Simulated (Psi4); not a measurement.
## Energy and gradient calculation, with input and output: AuCl₂ (charge −1)

System: AuCl₂, charge −1, multiplicity 3.
Method: TPSSh/def2-SVPD, UKS, core potentials def2 (Psi4 1.11).

The geometry is that of the parent species in another charge or spin state. The geometry comes from this level: GFN2-xTB.

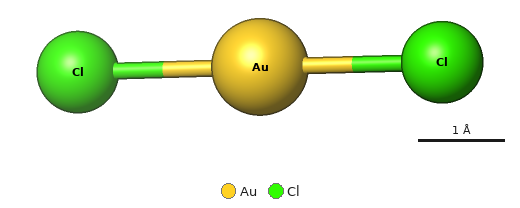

*The structure (ball-and-stick view, seen at a tilt). Sticks mark near contacts.*

Bond lengths as drawn: Au–Cl 2.27 Å.

Results in brief

```json
{"quantity": "outcome", "value": "converged"}
{"quantity": "total energy", "value": "−1055.873600 hartree"}
{"quantity": "basis functions", "value": "89"}
{"quantity": "largest force", "value": "2.861 eV/Å"}
{"quantity": "⟨S²⟩", "value": "2.003"}
{"quantity": "hardware", "value": "1 thread of Intel Xeon (Granite Rapids), 192 GiB of memory available, shared host"}
{"quantity": "wall time", "value": "33 s"}
{"quantity": "peak memory", "value": "0.77 GiB"}
```

Notes

The record of the run, not the program, notes: unbound anion.

The input (job.py)
```python
import psi4

psi4.set_memory(1600000000)
psi4.set_num_threads(1)
psi4.set_output_file('output.dat', False)

geom = psi4.geometry("""
-1 3
Au     0.002030     0.001170     0.000160
Cl    -0.017980    -0.021870     2.272750
Cl     0.015950     0.020690    -2.272910
units angstrom
symmetry c1
""")

psi4.set_options({
    'basis': 'def2-SVPD',
    'reference': 'uks',
    'puream': True,
    'e_convergence': 1e-09,
    'd_convergence': 1e-08,
    'scf_type': 'pk',
    'dft_radial_points': 99,
    'dft_spherical_points': 590,
    'maxiter': 200,
})

e, wfn = psi4.gradient("TPSSH", return_wfn=True)
psi4.oeprop(wfn, "QUADRUPOLE", "LOWDIN_CHARGES", "MAYER_INDICES", title="TPSSH")
print('gradient / Eh bohr^-1')
print(e.np.round(6))
print(f'energy = {wfn.energy():.10f} Eh')
```

Run as:
```bash
python job.py
```

Output
```
Psi4 1.11 release

gradient() will perform analytic gradient computation.

   => Loading Basis Set <=

    Name: DEF2-SVPD
    Role: ORBITAL
    Keyword: BASIS

    !!!  WARNING: ECP capability is in beta. Please check occupations closely.  !!!

         ---------------------------------------------------------
                                   SCF
                              UKS Reference
                        1 Threads,   1525 MiB Core
         ---------------------------------------------------------

  ==> Geometry <==

    Molecular point group: c1
    Full point group: Cs

    Geometry (in Angstrom), charge = -1, multiplicity = 3:

       Center              X                  Y                   Z               Mass
    ------------   -----------------  -----------------  -----------------  -----------------
         AU          -0.000921582243     0.000062888500    -0.000000000000   196.966568790000
         CL           0.027935364088     2.272674563742     0.000000000000    34.968852682000
         CL          -0.022744433351    -2.273028791321     0.000000000000    34.968852682000

  Running in c1 symmetry.

  Rotational constants: A =  26368.47667  B =      0.04665  C =      0.04665 [cm^-1]
  Rotational constants: A = 790507043.43347  B =   1398.65193  C =   1398.64945 [MHz]
  Nuclear repulsion =  184.036726395266157

  Charge       = -1
  Multiplicity = 3
  Electrons    = 54
  Nalpha       = 28
  Nbeta        = 26

  ==> Algorithm <==

  SCF Algorithm Type is PK.
  DIIS enabled.
  MOM disabled.
  Fractional occupation disabled.
  Guess Type is SAD.
  Energy threshold   = 1.00e-09
  Density threshold  = 1.00e-08
  Integral threshold = 1.00e-12

  ==> Primary Basis <==

  Basis Set: DEF2-SVPD
    Blend: DEF2-SVPD
    Number of shells: 35
    Number of basis functions: 89
    Number of Cartesian functions: 98
    Spherical Harmonics?: true
    Max angular momentum: 3

  Core potential: DEF2-SVPD
    Number of shells: 4
    Number of ECP primitives: 14
    Number of ECP core electrons: 60
    Max angular momentum: 3

  ==> DFT Potential <==

   => LibXC <=

    Version 7.1.2

   => Composite Functional: TPSSH <=

    TPSSh Hyb-GGA Exchange-Correlation Functional

    Deriv               =              1
    GGA                 =           TRUE
    Meta                =           TRUE

    Exchange Hybrid     =           TRUE
    MP2 Hybrid          =          FALSE

   => Exchange Functionals <=

    0.9000   Tao, Perdew, Staroverov & Scuseria

   => Exact (HF) Exchange <=

    0.1000               HF

   => Correlation Functionals <=

    1.0000   Tao, Perdew, Staroverov & Scuseria

   => LibXC Density Thresholds  <==

    XC_HYB_MGGA_XC_TPSSH:  1.00E-15

   => Molecular Quadrature <=

    Radial Scheme          =       TREUTLER
    Pruning Scheme         =           NONE
    Nuclear Scheme         =       TREUTLER

    Blocking Scheme        =         OCTREE
    BS radius alpha        =              1
    Pruning alpha          =              1
    Radial Points          =             99
    Spherical Points       =            590
    Total Points           =         165716
    Total Blocks           =           1363
    Max Points             =            256
    Max Functions          =             84
    Weights Tolerance      =       1.00E-15

  ==> Integral Setup <==

  Using in-core PK algorithm.
   Calculation information:
      Number of atoms:                   3
      Number of AO shells:              35
      Number of primitives:             62
      Number of atomic orbitals:        98
      Number of basis functions:        89

      Integral cutoff                 1.00e-12
      Number of threads:                 1

  Performing in-core PK
  Using 16044030 doubles for integral storage.
  We computed 173219 shell quartets total.
  Whereas there are 198765 unique shell quartets.

  ==> DiskJK: Disk-Based J/K Matrices <==

    J tasked:                  Yes
    K tasked:                  Yes
    wK tasked:                  No
    Memory [MiB]:              478
    Schwarz Cutoff:          1E-12

  Cached 50.0% of DFT collocation blocks in 0.426 [GiB].

  Minimum eigenvalue in the overlap matrix is 1.1692356268E-03.
  Reciprocal condition number of the overlap matrix is 2.4547368678E-04.
    Using symmetric orthogonalization.

  ==> Pre-Iterations <==

  SCF Guess: Superposition of Atomic Densities via on-the-fly atomic UHF (no occupation information).

   -------------------------
    Irrep   Nso     Nmo
   -------------------------
     A         89      89
   -------------------------
    Total      89      89
   -------------------------

  ==> Iterations <==

                        Total Energy        Delta E     RMS |[F,P]|

   @UKS iter SAD: -1055.48833250151461   -1.05549e+03   0.00000e+00
   @UKS iter   1: -1055.71007380277160   -2.21741e-01   5.42462e-03 DIIS/ADIIS
   @UKS iter   2: -1055.34579157225608    3.64282e-01   1.02343e-02 DIIS/ADIIS
   @UKS iter   3: -1055.81311476343171   -4.67323e-01   2.88876e-03 DIIS/ADIIS
   @UKS iter   4: -1055.83739076997495   -2.42760e-02   2.54610e-03 DIIS/ADIIS
   @UKS iter   5: -1055.86776414703195   -3.03734e-02   8.98185e-04 DIIS/ADIIS
   @UKS iter   6: -1055.87319032382925   -5.42618e-03   2.76160e-04 DIIS/ADIIS
   @UKS iter   7: -1055.87354650720135   -3.56183e-04   1.11548e-04 DIIS/ADIIS
   @UKS iter   8: -1055.87359390368101   -4.73965e-05   2.66934e-05 DIIS
   @UKS iter   9: -1055.87358664216526    7.26152e-06   4.68666e-05 DIIS
   @UKS iter  10: -1055.87359936265170   -1.27205e-05   9.10841e-06 DIIS
   @UKS iter  11: -1055.87359977584219   -4.13190e-07   4.22918e-06 DIIS
   @UKS iter  12: -1055.87360000541730   -2.29575e-07   1.04348e-06 DIIS
   @UKS iter  13: -1055.87360012757495   -1.22158e-07   4.35780e-07 DIIS
   @UKS iter  14: -1055.87360016970115   -4.21262e-08   2.19102e-07 DIIS
   @UKS iter  15: -1055.87360017009109   -3.89946e-10   6.64643e-08 DIIS
   @UKS iter  16: -1055.87360017014385   -5.27507e-11   1.21925e-08 DIIS
   @UKS iter  17: -1055.87360017014453   -6.82121e-13   6.07310e-09 DIIS
  Energy and wave function converged.

  ==> Post-Iterations <==

   Electrons on quadrature grid:
      Nalpha   =   28.0000000617 ; deviation = 6.166e-08
      Nbeta    =   26.0000000525 ; deviation = 5.248e-08
      Ntotal   =   54.0000001141 ; deviation = 1.141e-07

   @Spin Contamination Metric:   3.049895909E-03
   @S^2 Expected:                2.000000000E+00
   @S^2 Observed:                2.003049896E+00
   @S   Expected:                1.000000000E+00
   @S   Observed:                1.000000000E+00

    Orbital Energies [Eh]
    ---------------------

    Alpha Occupied:

       1A   -101.191218     2A   -101.191175     3A     -9.213773
       4A     -9.213730     5A     -6.966236     6A     -6.966195
       7A     -6.964555     8A     -6.964509     9A     -6.959281
      10A     -6.959241    11A     -3.989981    12A     -2.198622
      13A     -2.182555    14A     -2.155596    15A     -0.629689
      16A     -0.616649    17A     -0.277214    18A     -0.231505
      19A     -0.209251    20A     -0.178017    21A     -0.167359
      22A     -0.158223    23A     -0.156492    24A     -0.150651
      25A     -0.126106    26A     -0.123482    27A     -0.101883
      28A      0.074474

    Alpha Virtual:

      29A      0.151116    30A      0.154708    31A      0.157844
      32A      0.184143    33A      0.229336    34A      0.230680
      35A      0.233096    36A      0.234727    37A      0.241946
      38A      0.254100    39A      0.342189    40A      0.355102
      41A      0.355313    42A      0.358447    43A      0.358448
      44A      0.376621    45A      0.382939    46A      0.395903
      47A      0.403952    48A      0.411849    49A      0.417279
      50A      0.485823    51A      0.493118    52A      0.530767
      53A      0.569530    54A      0.643678    55A      0.643694
      56A      0.804303    57A      0.815599    58A      0.853602
      59A      0.963868    60A      0.994054    61A      1.089466
      62A      1.091850    63A      1.093409    64A      1.100459
      65A      1.100515    66A      1.101730    67A      1.107157
      68A      1.146760    69A      1.159046    70A      1.161977
      71A      1.173979    72A      1.278542    73A      1.291460
      74A      1.293263    75A      1.461564    76A      1.502523
      77A      1.602786    78A      1.618947    79A      1.664069
      80A      1.664493    81A      1.677000    82A      1.677112
      83A      1.739101    84A      1.757546    85A      1.863938
      86A      2.077864    87A      2.570598    88A     43.157953
      89A    202.781904

    Beta Occupied:

       1A   -101.187975     2A   -101.187932     3A     -9.210721
       4A     -9.210679     5A     -6.960529     6A     -6.960483
       7A     -6.959476     8A     -6.959435     9A     -6.957226
      10A     -6.957185    11A     -3.971188    12A     -2.167224
      13A     -2.156195    14A     -2.146291    15A     -0.609612
      16A     -0.596154    17A     -0.255943    18A     -0.197673
      19A     -0.187367    20A     -0.162590    21A     -0.145689
      22A     -0.144178    23A     -0.142617    24A     -0.133110
      25A     -0.112602    26A     -0.091012

    Beta Virtual:

      27A     -0.057665    28A      0.114571    29A      0.162464
      30A      0.163057    31A      0.165454    32A      0.197650
      33A      0.236354    34A      0.236731    35A      0.236967
      36A      0.237050    37A      0.245530    38A      0.258800
      39A      0.347692    40A      0.361579    41A      0.361774
      42A      0.364666    43A      0.364833    44A      0.385530
      45A      0.388819    46A      0.408607    47A      0.409337
      48A      0.417547    49A      0.434345    50A      0.498460
      51A      0.500603    52A      0.546229    53A      0.580236
      54A      0.656928    55A      0.656972    56A      0.821622
      57A      0.823549    58A      0.866085    59A      0.976099
      60A      1.004889    61A      1.112068    62A      1.112300
      63A      1.112479    64A      1.113829    65A      1.118650
      66A      1.118922    67A      1.120105    68A      1.165389
      69A      1.165725    70A      1.184299    71A      1.185759
      72A      1.298102    73A      1.299015    74A      1.309288
      75A      1.482337    76A      1.516181    77A      1.631231
      78A      1.634494    79A      1.684690    80A      1.684709
      81A      1.690136    82A      1.690638    83A      1.765265
      84A      1.768952    85A      1.880542    86A      2.101803
      87A      2.588184    88A     43.166733    89A    202.785904

    Final Occupation by Irrep:
              A
    DOCC [    26 ]
    SOCC [     2 ]
    NA   [    28 ]
    NB   [    26 ]

  @UKS Final Energy: -1055.87360017014453

   => Energetics <=

    Nuclear Repulsion Energy =            184.0367263952661574
    One-Electron Energy =               -1885.2009802444356410
    Two-Electron Energy =                 708.0151015438526656
    DFT Exchange-Correlation Energy =     -62.7244478648277521
    Empirical Dispersion Energy =           0.0000000000000000
    VV10 Nonlocal Energy =                  0.0000000000000000
    Total Energy =                      -1055.8736001701445275

  UHF NO Occupations:
  HONO-2 :   26  A 1.9994237
  HONO-1 :   27  A 1.0000000
  HONO-0 :   28  A 1.0000000
  LUNO+0 :   29  A 0.0005763
  LUNO+1 :   30  A 0.0003348
  LUNO+2 :   31  A 0.0001867
  LUNO+3 :   32  A 0.0001668

Computation Completed

Properties will be evaluated at   0.000000,   0.000000,   0.000000 [a0]

Properties computed using the SCF density matrix

 Multipole Moments:

 ------------------------------------------------------------------------------------
     Multipole            Electronic (a.u.)      Nuclear  (a.u.)        Total (a.u.)
 ------------------------------------------------------------------------------------

 L = 1.  Multiply by 2.5417464519 to convert [e a0] to [Debye]
 Dipole X            :         -0.1334353            0.1336712            0.0002359
 Dipole Y            :          0.0096195           -0.0091217            0.0004978
 Dipole Z            :          0.0000065            0.0000000            0.0000065
 Magnitude           :                                                    0.0005509

 ------------------------------------------------------------------------------------

	total time  =         27 seconds =       0.45 minutes

         ------------------------------------------------------------
                                   SCF GRAD
         ------------------------------------------------------------

  ==> Geometry <==

    Molecular point group: c1
    Full point group: Cs

    Geometry (in Angstrom), charge = -1, multiplicity = 3:

       Center              X                  Y                   Z               Mass
    ------------   -----------------  -----------------  -----------------  -----------------
         AU          -0.000921582243     0.000062888500    -0.000000000000   196.966568790000
         CL           0.027935364088     2.272674563742     0.000000000000    34.968852682000
         CL          -0.022744433351    -2.273028791321     0.000000000000    34.968852682000

  Nuclear repulsion =  184.036726395266157

  ==> Basis Set <==

  Basis Set: DEF2-SVPD
    Blend: DEF2-SVPD
    Number of shells: 35
    Number of basis functions: 89
    Number of Cartesian functions: 98
    Spherical Harmonics?: true
    Max angular momentum: 3

  Core potential: DEF2-SVPD
    Number of shells: 4
    Number of ECP primitives: 14
    Number of ECP core electrons: 60
    Max angular momentum: 3

  ==> DirectJKGrad: Integral-Direct SCF Gradients <==

    Gradient:                    1
    J tasked:                  Yes
    K tasked:                  Yes
    wK tasked:                  No
    Integrals threads:           1
    Schwarz Cutoff:          1E-12

  ==> DFT Potential <==

   => LibXC <=

    Version 7.1.2

   => Composite Functional: TPSSH <=

    TPSSh Hyb-GGA Exchange-Correlation Functional

    Deriv               =              1
    GGA                 =           TRUE
    Meta                =           TRUE

    Exchange Hybrid     =           TRUE
    MP2 Hybrid          =          FALSE

   => Exchange Functionals <=

    0.9000   Tao, Perdew, Staroverov & Scuseria

   => Exact (HF) Exchange <=

    0.1000               HF

   => Correlation Functionals <=

    1.0000   Tao, Perdew, Staroverov & Scuseria

   => LibXC Density Thresholds  <==

    XC_HYB_MGGA_XC_TPSSH:  1.00E-15

   => Molecular Quadrature <=

    Radial Scheme          =       TREUTLER
    Pruning Scheme         =           NONE
    Nuclear Scheme         =       TREUTLER

    Blocking Scheme        =         OCTREE
    BS radius alpha        =              1
    Pruning alpha          =              1
    Radial Points          =             99
    Spherical Points       =            590
    Total Points           =         165716
    Total Blocks           =           1363
    Max Points             =            256
    Max Functions          =             84
    Weights Tolerance      =       1.00E-15

  -Total Gradient:
     Atom            X                  Y                   Z
    ------   -----------------  -----------------  -----------------
       1        0.000374257992     0.000096927119     0.000032210800
       2       -0.000806688150    -0.055626825166    -0.000016118956
       3        0.000432778835     0.055529780537    -0.000016114240

	total time  =          5 seconds =       0.08 minutes

Properties will be evaluated at   0.000000,   0.000000,   0.000000 [a0]

Properties computed using the TPSSH density matrix

 Multipole Moments:

 ------------------------------------------------------------------------------------
     Multipole            Electronic (a.u.)      Nuclear  (a.u.)        Total (a.u.)
 ------------------------------------------------------------------------------------

 L = 1.  Multiply by 2.5417464519 to convert [e a0] to [Debye]
 Dipole X            :         -0.1334353            0.1336712            0.0002359
 Dipole Y            :          0.0096195           -0.0091217            0.0004978
 Dipole Z            :          0.0000065            0.0000000            0.0000065
 Magnitude           :                                                    0.0005509

 L = 2.  Multiply by 1.3450342976 to convert [e a0^2] to [Debye ang]
 Quadrupole XX       :        -40.6131009            0.0788382          -40.5342627
 Quadrupole XY       :         -7.2552266            6.9927646           -0.2624619
 Quadrupole XZ       :          0.2799727            0.0000000            0.2799727
 Quadrupole YY       :       -691.2909874          627.2184790          -64.0725084
 Quadrupole YZ       :         -0.0031209            0.0000000           -0.0031209
 Quadrupole ZZ       :        -41.6347741            0.0000000          -41.6347741
 Traceless XX        :        217.2331866         -209.0202676            8.2129190
 Traceless YY        :       -433.4446999          418.1193733          -15.3253267
 Traceless ZZ        :        216.2115134         -209.0991057            7.1124076

 ------------------------------------------------------------------------------------
  Lowdin Charges: (a.u.)
   Center  Symbol    Alpha    Beta     Spin     Total
       1    AU    10.03215  9.10405  0.92810 -0.13621
       2    CL     8.98388  8.44792  0.53596 -0.43179
       3    CL     8.98397  8.44803  0.53594 -0.43200

  Total alpha = 28.00000, Total beta = 26.00000, Total charge = -1.00000

  Mayer Bond Indices:

  Total Bond Index:
  Irrep: 1 Size: 3 x 3

                 1                   2                   3

    1     0.00000000000000    -0.33989259372320    -0.33896723085930
    2    -0.33989259372320     0.00000000000000     0.37358337326465
    3    -0.33896723085930     0.37358337326465     0.00000000000000

  Alpha Contribution:
  Irrep: 1 Size: 3 x 3

                 1                   2                   3

    1     0.00000000000000    -0.84749107347308    -0.84646870198648
    2    -0.84749107347308     0.00000000000000     0.22871010828553
    3    -0.84646870198648     0.22871010828553     0.00000000000000

  Beta Contribution:
  Irrep: 1 Size: 3 x 3

                 1                   2                   3

    1     0.00000000000000     0.50759847974988     0.50750147112718
    2     0.50759847974988     0.00000000000000     0.14487326497912
    3     0.50750147112718     0.14487326497912     0.00000000000000

  Atomic Valences:

 #  #
 Irrep: 1
      1:   -0.678859824582503
      2:    0.033690779541443
      3:    0.034616142405349
```

Standard output
```
gradient / Eh bohr^-1
[[ 3.7400e-04  9.7000e-05  3.2000e-05]
 [-8.0700e-04 -5.5627e-02 -1.6000e-05]
 [ 4.3300e-04  5.5530e-02 -1.6000e-05]]
energy = -1055.8736001701 Eh
```

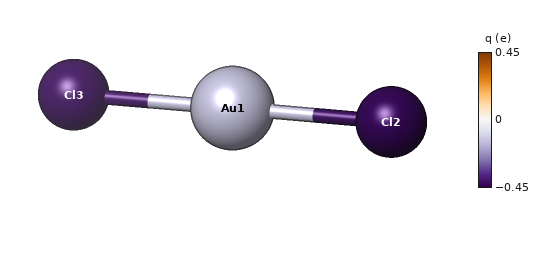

*Löwdin charges, as the colour of each atom (ball-and-stick view, seen at a tilt; atoms are numbered from 1 in the order of the input).*

By element: Au −0.14 and Cl −0.43 e.
